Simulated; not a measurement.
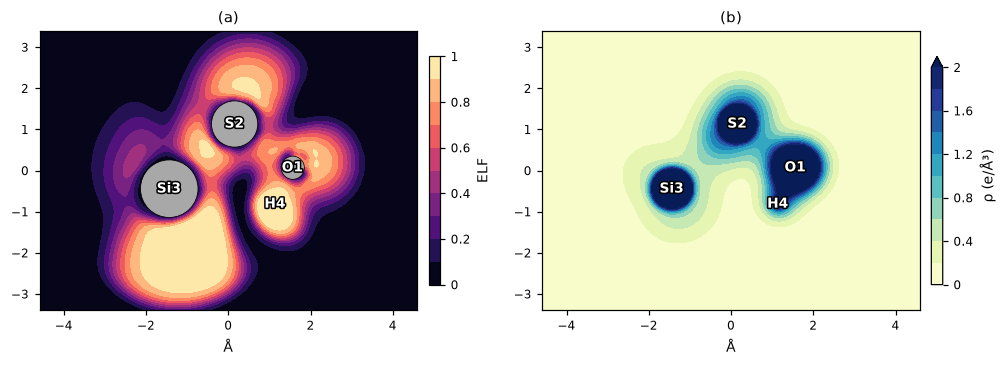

Figure 1: H3OSSi (SMILES OS[SiH2-]) (charge −1). (a) ELF; (b) electron density on the plane of atoms S2, O1 and H4. Grey discs cover the atomic cores in the ELF map.

Computed with RKS B3LYP-D4/6-31G* in the program.

```yaml
atoms:
  - { symbol: O, position_ang: [-1.2552, -1.6501, -0.3578] }
  - { symbol: S, position_ang: [0.4020, -1.2384, 0.1057] }
  - { symbol: Si, position_ang: [0.2074, 0.9888, 0.0625] }
  - { symbol: H, position_ang: [-1.6500, -0.7617, -0.4747] }
  - { symbol: H, position_ang: [1.4586, 1.3348, -0.7576] }
  - { symbol: H, position_ang: [0.8371, 1.3265, 1.4219] }
```

Question: What does the map show?

Answer: Atoms in the plane: O, S, Si and H.
S–O (1.77 Å): ρ at the midpoint is about 1.1 e/Å³; the ELF peaks at about 0.80 between the atoms: a shared but strongly polarised pair.
Si–S (2.24 Å): ρ at the midpoint is about 0.69 e/Å³, with its minimum of 0.55 e/Å³ about 0.8 Å from Si; the ELF peaks at about 0.90 between the atoms, as expected for localised, covalent bonding.
O–H (0.98 Å): ρ at the midpoint is about 3.6 e/Å³; the ELF climbs to about 1 towards the hydrogen, as it does in any bond to H; a covalent bond by its length.
The ELF also peaks beside Si3, O1 and S2, away from the bonds: lone-pair regions.

The B3LYP-D4/6-31G* relaxation behind this (6 atoms in its input) took 7.5 s of wall time on one thread (processor not recorded). Launch command: `dft run input.yaml --threads 1 --pin off --max-ram 2048MiB --backend cpu --events-out ev --progress --plain --runs-dir out`. The program was a development build.
